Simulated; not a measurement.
Run report: C2H5AlF, geometry relaxation

- system: C2H5AlF, multiplicity 2, SMILES [CH2][Al]([CH3])[F]
- method: HF/6-31G*, UHF

The geometry comes from this level: PBE0-D4/def2-TZVP. Figures and captions count atoms from 1; the log counts them from 0 in places.

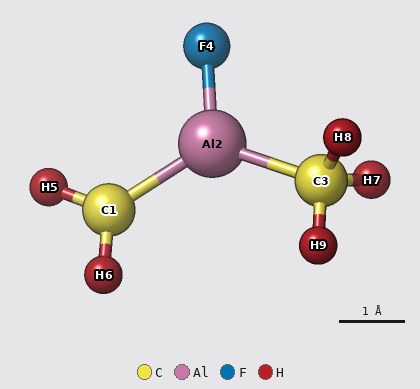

The input geometry (ball-and-stick view, seen at a tilt; atoms are numbered from 1 in the order of the input). Sticks mark near contacts.

**Input file**
```yaml
crystal:
  periodic: [false, false, false]
  atoms:
    - {symbol: C, position_ang: [-0.686400, 1.587500, -0.820000]}
    - {symbol: Al, position_ang: [-0.112800, -0.228700, -0.596500]}
    - {symbol: C, position_ang: [0.607100, -1.002300, 1.029300]}
    - {symbol: F, position_ang: [-0.253200, -1.209400, -1.924700]}
    - {symbol: H, position_ang: [-1.086800, 1.989200, -1.748800]}
    - {symbol: H, position_ang: [-0.649000, 2.336800, -0.031000]}
    - {symbol: H, position_ang: [-0.009300, -1.839800, 1.370600]}
    - {symbol: H, position_ang: [1.611200, -1.403400, 0.860100]}
    - {symbol: H, position_ang: [0.667900, -0.276300, 1.843700]}
basis:
  gaussian:
    orbitals: "6-31G*"
hamiltonian:
  xc: hf
magnetization:
  spin_polarized: true
  initial_magnetization: 1
output: {orbitals: {seedname: orbitals}}
relax:
  f_tol: 0.002
```

Run as:
```bash
dft run molecule.yaml --threads 1 --pin off --max-ram 3480MiB --events-out events.jsonl --progress --plain --runs-dir runs
```

**Log**
```
The last accepted step is kept in runs//last_step.txt (removed where the run ends without a failure and the disk answers)
Functional definition: HF
  name "HF"
  exchange = exact_x
  correlation = 0
801 factors; integrals over basis functions are off by at most 3.9e-4 eV
mean field evaluation 1: about -11427.0970 eV, gradient 2.5e1 eV
mean field evaluation 2: about -11427.1044 eV, gradient 2.5e1 eV
mean field evaluation 4: about -11429.7660 eV, gradient 2.1e0 eV
mean field evaluation 8: about -11429.8024 eV, gradient 4.8e-4 eV
mean field -11429.80221795 eV, -420.0374841113 hartree, gradient 1.9e-5 eV, S^2 0.758429; 0 other end points of the search recorded, 0 dependent functions left out
the calculation of the forces begins
reference -11429.80221795 eV, -420.0374841113 hartree; 20, 19 occupied and 54, 55 virtual orbitals, 801 factors
relax step   1: F+E_penalty+E_count = -11429.80221795 eV  Δ(F+E_penalty+E_count) = +0.000e0 eV  max|allowed force component| = 5.122e-1 eV/Å  Δτ_max = 0.0000 Å  (35 SCF iters, accepted)
these checks for a lower state are left out or cut short: starts, cluster_reference, orbital_swaps, neighbouring_geometries, increment
801 factors; integrals over basis functions are off by at most 3.9e-4 eV
mean field evaluation 16: about -11429.8122 eV, gradient 4.7e-5 eV
mean field -11429.81217091 eV, -420.0378498759 hartree, gradient 4.7e-5 eV, S^2 0.758392; 0 other end points of the search recorded, 0 dependent functions left out
the calculation of the forces begins
reference -11429.81217091 eV, -420.0378498759 hartree; 20, 19 occupied and 54, 55 virtual orbitals, 801 factors
relax step   2: F+E_penalty+E_count = -11429.81217091 eV  Δ(F+E_penalty+E_count) = -9.953e-3 eV  max|allowed force component| = 2.347e-1 eV/Å  Δτ_max = 0.0144 Å  (27 SCF iters, accepted)
these checks for a lower state are left out or cut short: starts, cluster_reference, orbital_swaps, neighbouring_geometries, increment
801 factors; integrals over basis functions are off by at most 3.8e-4 eV
mean field -11429.81348285 eV, -420.0378980890 hartree, gradient 4.8e-5 eV, S^2 0.758401; 0 other end points of the search recorded, 0 dependent functions left out
the calculation of the forces begins
reference -11429.81348285 eV, -420.0378980890 hartree; 20, 19 occupied and 54, 55 virtual orbitals, 801 factors
relax step   3: F+E_penalty+E_count = -11429.81348285 eV  Δ(F+E_penalty+E_count) = -1.312e-3 eV  max|allowed force component| = 4.067e-2 eV/Å  Δτ_max = 0.0045 Å  (28 SCF iters, accepted)
these checks for a lower state are left out or cut short: starts, cluster_reference, orbital_swaps, neighbouring_geometries, increment
801 factors; integrals over basis functions are off by at most 3.8e-4 eV
mean field -11429.81353158 eV, -420.0378998796 hartree, gradient 4.8e-5 eV, S^2 0.758405; 0 other end points of the search recorded, 0 dependent functions left out
the calculation of the forces begins
reference -11429.81353158 eV, -420.0378998796 hartree; 20, 19 occupied and 54, 55 virtual orbitals, 801 factors
relax step   4: F+E_penalty+E_count = -11429.81353158 eV  Δ(F+E_penalty+E_count) = -4.872e-5 eV  max|allowed force component| = 1.606e-3 eV/Å  Δτ_max = 0.0021 Å  (29 SCF iters, accepted)
801 factors; integrals over basis functions are off by at most 3.8e-4 eV
mean field evaluation 32: about -11427.1098 eV, gradient 2.5e1 eV
```

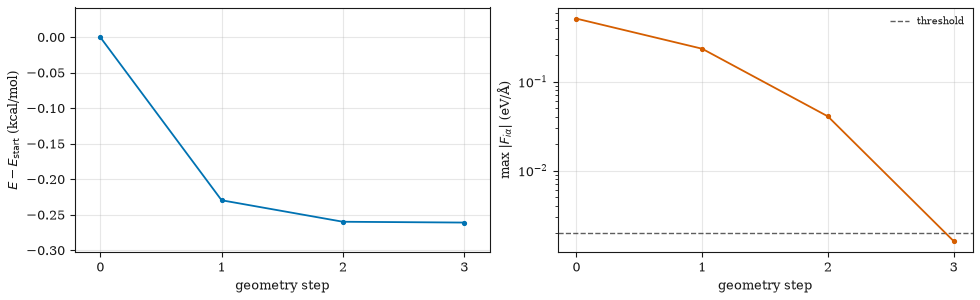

Progress of the relaxation, step by step (the first geometry is step 0 here and step 1 in the log).

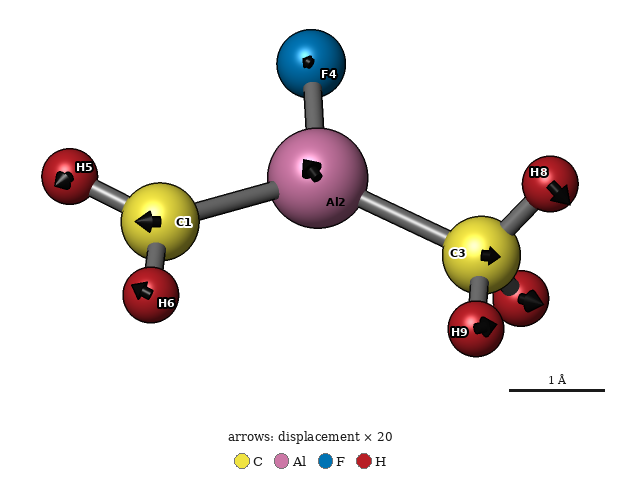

The starting structure with the displacements as black arrows, magnified 20 times (ball-and-stick view, seen at a tilt). The two geometries are laid on each other by the best rigid fit. Over 3 geometry steps the energy falls by 0.26 kcal/mol. The largest force component goes from 0.51 to 0.0016 eV/Å. The atom that moves furthest after the best rigid fit is H8 (0.016 Å). Largest moves by element: H 0.016 Å, Al 0.015 Å, C 0.014 Å, F 0.006 Å. Distances before and after: Al2–C3 1.939 → 1.961 Å, C1–Al2 1.918 → 1.930 Å, Al2–F4 1.657 → 1.648 Å, C1–H5 1.088 → 1.080 Å. (Atoms are counted from 1 in the order of the input.)

```
mean field -11429.81353158 eV, -420.0378998796 hartree, gradient 4.8e-5 eV, S^2 0.758405; 1 other end points of the search recorded, 0 dependent functions left out
the calculation of the forces begins
reference -11429.81353158 eV, -420.0378998796 hartree; 20, 19 occupied and 54, 55 virtual orbitals, 801 factors
Total energy: -11429.81353158 eV, -420.0378998796 hartree
Atom 0 at    -0.691468     1.599114    -0.826121 Å, force     0.000402    -0.000010    -0.000017 eV/Å
Atom 1 at    -0.116561    -0.230745    -0.610714 Å, force    -0.000087    -0.001449    -0.000268 eV/Å
Atom 2 at     0.611205    -1.010227     1.034893 Å, force    -0.000127     0.000520    -0.000096 eV/Å
Atom 3 at    -0.255767    -1.208331    -1.929952 Å, force    -0.000062     0.000061    -0.000313 eV/Å
Atom 4 at    -1.089480     2.000730    -1.746786 Å, force    -0.000444     0.000335    -0.000803 eV/Å
Atom 5 at    -0.653140     2.341461    -0.041478 Å, force     0.000477    -0.000247     0.001606 eV/Å
Atom 6 at     0.000731    -1.842013     1.381699 Å, force    -0.000323    -0.000426     0.000115 eV/Å
Atom 7 at     1.611877    -1.407625     0.875364 Å, force     0.000611    -0.000140    -0.000015 eV/Å
Atom 8 at     0.671303    -0.288762     1.845795 Å, force    -0.000448     0.001357    -0.000209 eV/Å
Dipole moment:     0.022404     0.256838     0.300910 e Å
```

**Trajectory as extended XYZ (Å, eV, eV/Å), 4 frames, from step=1 to step=4**
```
9
Properties=species:S:1:pos:R:3:forces:R:3 step=1 energy=-11429.80222
C    -0.6864    1.5875   -0.8200   -0.1501   0.4946  -0.0409
Al   -0.1128   -0.2287   -0.5965   -0.0973  -0.2244  -0.5122
C     0.6071   -1.0023    1.0293    0.1683  -0.2032   0.3600
F    -0.2532   -1.2094   -1.9247    0.0265   0.1438   0.2144
H    -1.0868    1.9892   -1.7488    0.1057  -0.0922   0.2574
H    -0.6490    2.3368   -0.0310   -0.0210  -0.1764  -0.2251
H    -0.0093   -1.8398    1.3706    0.1424   0.1646  -0.0180
H     1.6112   -1.4034    0.8601   -0.1851   0.0756   0.0869
H     0.6679   -0.2763    1.8437    0.0106  -0.1824  -0.1225
9
Properties=species:S:1:pos:R:3:forces:R:3 step=2 energy=-11429.81217
C    -0.6904    1.5962   -0.8251   -0.0429   0.1508  -0.0036
Al   -0.1155   -0.2288   -0.6056   -0.0405  -0.1181  -0.2347
C     0.6095   -1.0073    1.0321    0.0741  -0.0902   0.1557
F    -0.2552   -1.2089   -1.9297    0.0155   0.0947   0.1346
H    -1.0889    1.9982   -1.7472    0.0228  -0.0317   0.0450
H    -0.6537    2.3424   -0.0414    0.0009  -0.0496  -0.0413
H    -0.0002   -1.8413    1.3794    0.0155   0.0374  -0.0194
H     1.6106   -1.4075    0.8727   -0.0389   0.0230  -0.0019
H     0.6724   -0.2894    1.8474   -0.0065  -0.0164  -0.0343
9
Properties=species:S:1:pos:R:3:forces:R:3 step=3 energy=-11429.81348
C    -0.6916    1.5995   -0.8264    0.0000   0.0029   0.0027
Al   -0.1165   -0.2300   -0.6097   -0.0057  -0.0243  -0.0407
C     0.6112   -1.0102    1.0348    0.0081  -0.0087   0.0181
F    -0.2556   -1.2085   -1.9299    0.0031   0.0239   0.0318
H    -1.0896    2.0008   -1.7470   -0.0024  -0.0020  -0.0095
H    -0.6541    2.3428   -0.0428    0.0028   0.0001   0.0090
H     0.0009   -1.8422    1.3816   -0.0032   0.0005  -0.0038
H     1.6117   -1.4083    0.8753   -0.0002   0.0015  -0.0048
H     0.6723   -0.2903    1.8469   -0.0026   0.0060  -0.0029
9
Properties=species:S:1:pos:R:3:forces:R:3 step=4 energy=-11429.81353
C    -0.6915    1.5991   -0.8261    0.0004   0.0000   0.0000
Al   -0.1166   -0.2307   -0.6107   -0.0001  -0.0014  -0.0003
C     0.6112   -1.0102    1.0349   -0.0001   0.0005  -0.0001
F    -0.2558   -1.2083   -1.9300   -0.0001   0.0001  -0.0003
H    -1.0895    2.0007   -1.7468   -0.0004   0.0003  -0.0008
H    -0.6531    2.3415   -0.0415    0.0005  -0.0002   0.0016
H     0.0007   -1.8420    1.3817   -0.0003  -0.0004   0.0001
H     1.6119   -1.4076    0.8754    0.0006  -0.0001   0.0000
H     0.6713   -0.2888    1.8458   -0.0004   0.0014  -0.0002
```

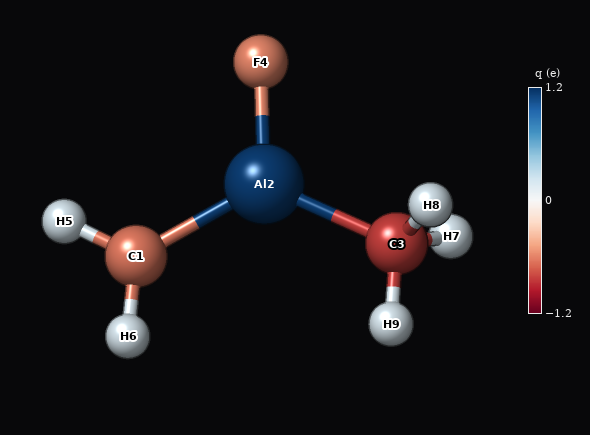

Mulliken charges, as the colour of each atom (ball-and-stick view, seen at a tilt; atoms are numbered from 1 in the order of the input; Mulliken charges depend strongly on the basis). By element: C −0.82 to −0.63, Al +1.13, F −0.58 and H +0.18 to +0.19 e.

**Key numbers**

| quantity | value |
| --- | --- |
| outcome | converged |
| total energy | −420.037900 hartree |
| basis functions | 74 |
| largest force | 0.002 eV/Å |
| ⟨S²⟩ | 0.758 |
| SCF solution under orbital rotations | stable |
| HOMO (either spin) | −10.50 eV |
| LUMO (either spin) | 1.36 eV |
| dipole moment | 1.90 D |
| hardware | 1 thread of Arm Neoverse V2, 24 GiB of memory available, shared host |
| wall time | 8.7 s |
| peak memory | 0.15 GiB |
